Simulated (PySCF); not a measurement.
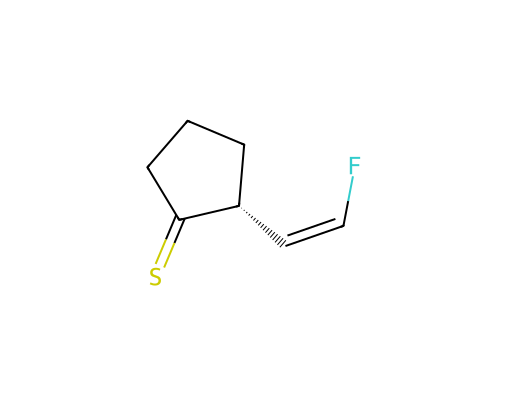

> Write the SMILES.

F/C=C\[C@H]1CCCC1=S

> What is the molecular formula?

C7H9FS.

> An optimisation with PBE0-D3(BJ)/def2-SVP gave a structure of which point group?

C1.

More results for the same structure follow; atom numbers are the same in all pictures, views and colours differ. Computed geometry: PBE0-D3(BJ)/def2-SVP optimisation. No frequency run is at hand to confirm it as a minimum.

## Geometry

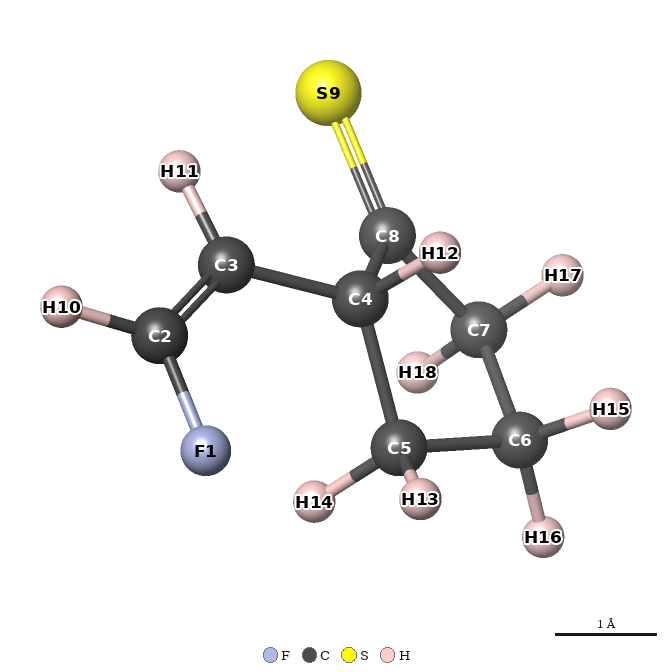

The atoms are numbered. No frequency run is at hand to confirm it as a minimum.

> How are the neighbours of atom 5 arranged?

C5 has 4 neighbours (C4 at 1.53, C6 at 1.53, H13 at 1.10, H14 at 1.10 Å); the arrangement is tetrahedral.

> How are the neighbours of atom 2 arranged?

C2 has 3 neighbours (F1 at 1.34, C3 at 1.33, H10 at 1.09 Å); the arrangement is trigonal planar.

> What is the geometry at C4?

C4 has 4 neighbours (C3 at 1.49, C5 at 1.53, C8 at 1.52, H12 at 1.11 Å); the arrangement is tetrahedral.

> What is the geometry at C8?

C8 has 3 neighbours (C4 at 1.52, C7 at 1.51, S9 at 1.62 Å); the arrangement is trigonal planar.

> What is the dihedral angle C5–C4–C8–S9?

162° in size, that is anti.

## NMR shielding

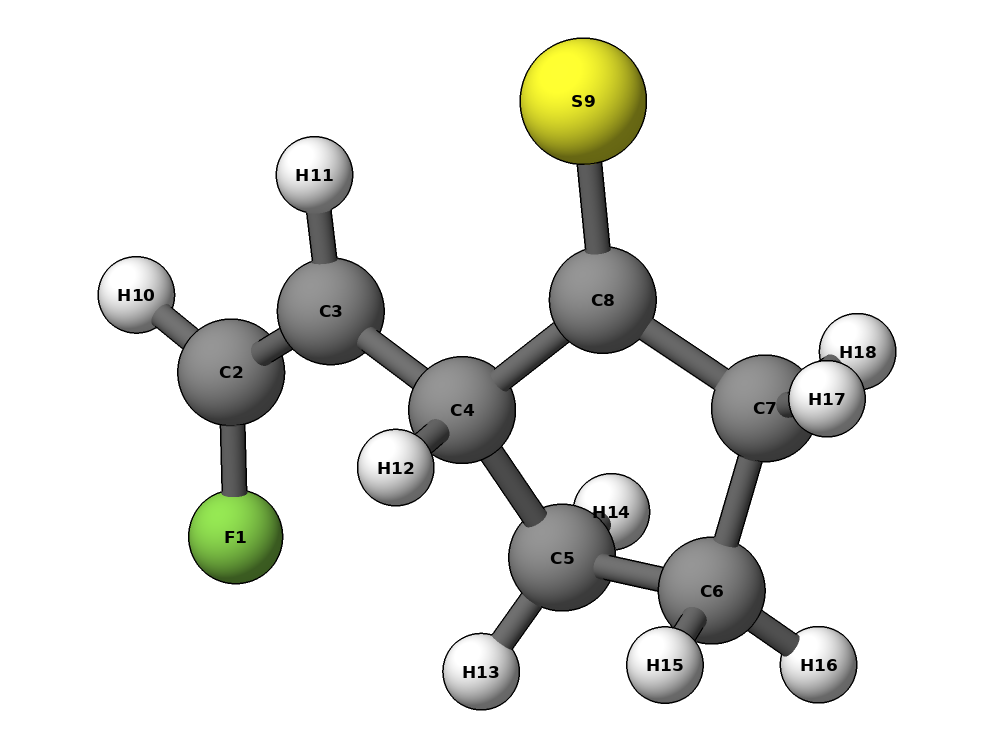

No frequency run is at hand to confirm it as a minimum. Level of theory: GIAO PBE0/pcSseg-1 NMR shielding, non-relativistic, IEF-PCM dimethylsulfoxide (PySCF 2.14.0). Principal shieldings σ11 ≤ σ22 ≤ σ33, span Ω = σ33 − σ11, skew κ = 3(σiso − σ22)/Ω.

Give the shielding tensors of the S atoms.

| atom | σ11 | σ22 | σ33 | σiso | Ω | κ |
| --- | --- | --- | --- | --- | --- | --- |
| S9 | −1115.4 | −261.5 | 781.0 | −198.6 | 1896.3 | 0.10 |

Shieldings and span in ppm.

## Dipole moment

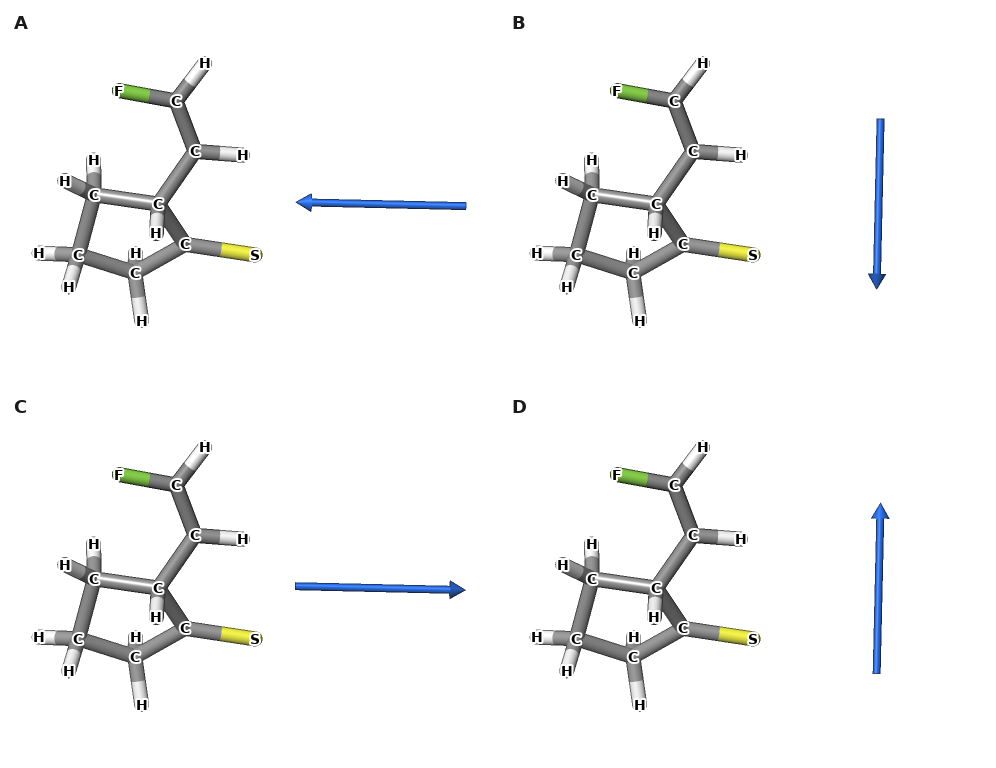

The same molecule four times, each with an arrow. No frequency run is at hand to confirm it as a minimum. Properties computed with PBE0/pcSseg-1 in tetrahydrofuran (IEF-PCM) (PySCF 2.14.0).

> Which arrow points along the dipole moment, from the negative to the positive end?

A. The dipole moment is 2.59 D.

## Excitation

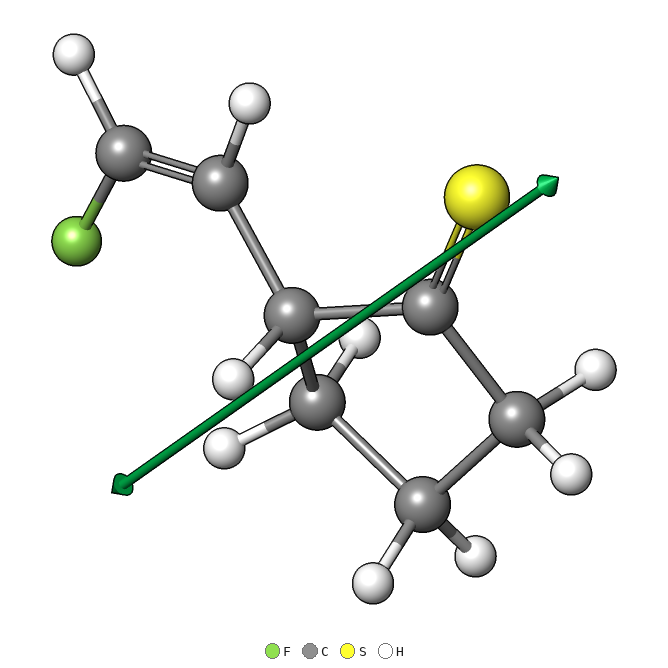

The double arrow shows the direction of the transition dipole to excited singlet state 2 (its length means nothing). No frequency run is at hand to confirm it as a minimum. Method: TDDFT ωB97X-D/def2-SVPD, vertical, gas phase, core orbitals frozen in the response (PySCF 2.14.0).

> Give its energy, strength and character.

5.17 eV (240 nm), oscillator strength 0.053, mainly HOMO−1 → LUMO (weight 0.97); transition dipole 1.65 D.

## Polarisability

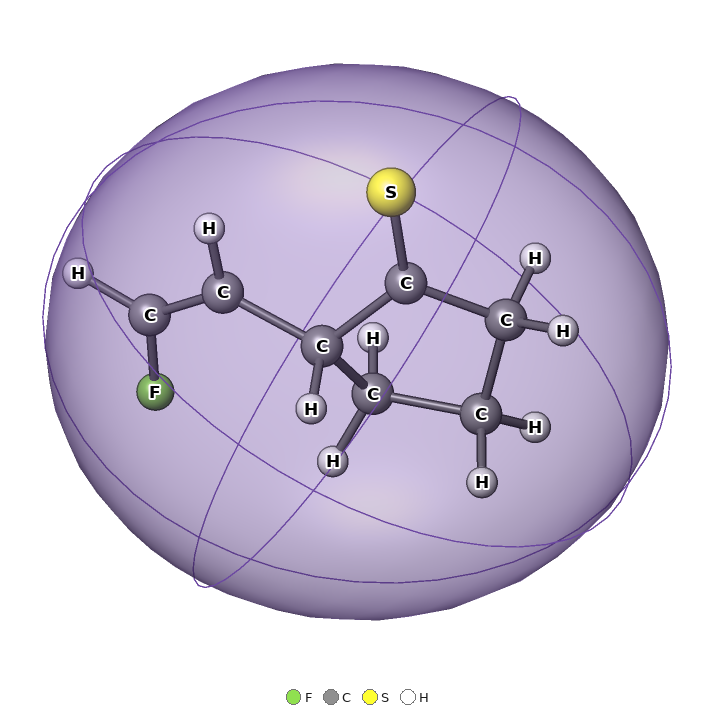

The ellipsoid shows the static dipole polarisability: its half-axes are proportional to the principal values. No frequency run is at hand to confirm it as a minimum. Computed with ωB97X-D/def2-SVPD (PySCF 2.14.0).

> Give the principal values, the mean and the anisotropy.

Principal values 74.8, 109.5, 122.8 bohr³; mean 102.4 bohr³ (15.17 Å³); anisotropy 42.9 bohr³, so the longest axis is 1.64 times the shortest.

Wall-clock times with 18 atoms in the input: PBE0/pcSseg-1 NMR shielding (2 runs), 94 s to 1.7 min each; TDDFT wB97X-D/def2-SVPD, 3.4 min; PBE0-D3(BJ)/def2-SVP geometry optimisation, 6.5 min. They ran on one thread (processor not recorded). Each time covers all that its run computed.
